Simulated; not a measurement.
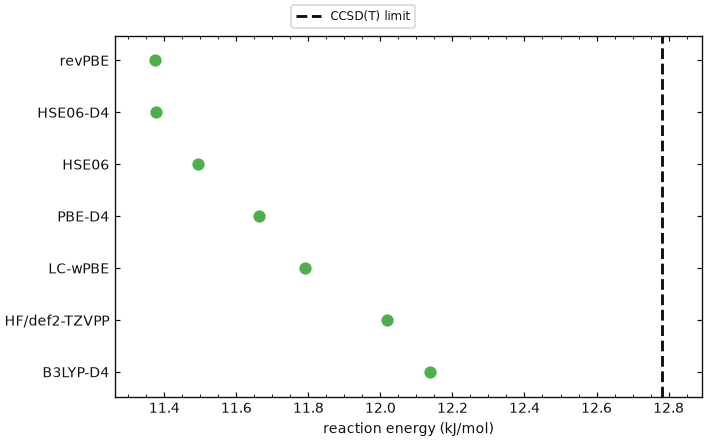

Electronic reaction energy of GaH₂SF ([F][GaH][SH]) + InH₂S₂Br ([SH][In]([SH])[Br]) → GaHBrF ([F][GaH][Br]) + InH₃S₃ ([SH][In]([SH])[SH]) (SMILES in brackets) at several levels (functionals in def2-TZVPP unless a basis is named), isolated molecules at PBE0-D4 triple-zeta geometries, minima by their frequencies, no zero-point or thermal terms. The line is frozen-core CCSD(T) at the basis limit (MP2 extrapolated from triple and quadruple zeta, plus CCSD(T) less MP2 in a smaller set). No dispersion term is added to revPBE, HSE06 and LC-wPBE. Core potentials past Kr.

Q: What range do the values span, the line included?

A: From 11.4 kJ/mol (revPBE) to 12.8 kJ/mol (CCSD(T) limit).

Q: Give the values.

A:
| level | kJ/mol | less CCSD(T) limit |
| --- | --- | --- |
| revPBE | 11.4 | −1.4 |
| HSE06-D4 | 11.4 | −1.4 |
| HSE06 | 11.5 | −1.3 |
| PBE-D4 | 11.7 | −1.1 |
| LC-wPBE | 11.8 | −1.0 |
| HF/def2-TZVPP | 12.0 | −0.8 |
| B3LYP-D4 | 12.1 | −0.6 |
| CCSD(T) limit | 12.8 | 0.0 |

Known limits of this run: no scalar relativity up to krypton; outer-core shells are correlated without core-valence functions, which makes the correlated values less sure; spin-orbit coupling is left out, and with In it can shift these values.
